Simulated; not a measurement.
# Stretching a chain: linear Sn chain

Runs of a linear Sn chain, by PBEsol; each point is a run of its own. Spin–orbit coupling is left out.

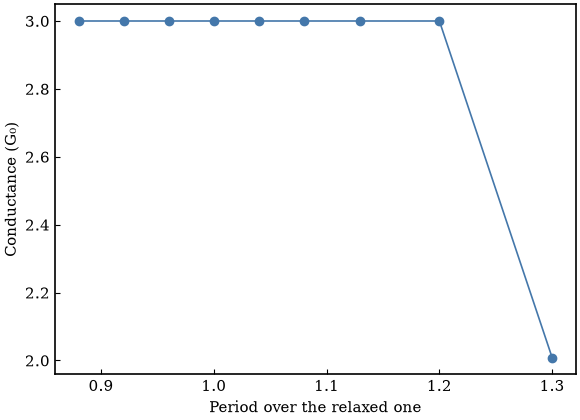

At the relaxed period the conductance is 3.00 G₀; squeezed to 0.88 of it the chain has 3.00 and drawn out to 1.30 it has 2.01. The sizes of the chain's magnetic moments add up to 0.0 μB a cell at 0.88 and 1.3 at 1.3. They change most between 1.2 and 1.3, from 0.0 to 1.3 μB, where the conductance goes from 3.00 to 2.01 G₀; runs started from other moments may change elsewhere. The atoms stay evenly spaced along the axis here, where a real chain might bend, pair up or break. The values count the open channels of a perfect chain, without contacts.

Values given without a source come from calculations.

Measured cost of this study's runs, whether or not they are used above (SCF and transmission, PBEsol, spin-polarised, Sn, 1 atom, cutoff 420 eV), all on 4 threads of Arm Neoverse V1, shared host:

| k-mesh | wall time |
| --- | --- |
| 1×1×34 | 22 s |
| 1×1×33 | 34 s |
| 1×1×31 | 23 s |
| 1×1×30 | 23 s |
| 1×1×29 | 16 s |
| 1×1×28 | 15 s |
| 1×1×27 | 17 s |
| 1×1×25 | 16 s |
| 1×1×23 | 22 s |
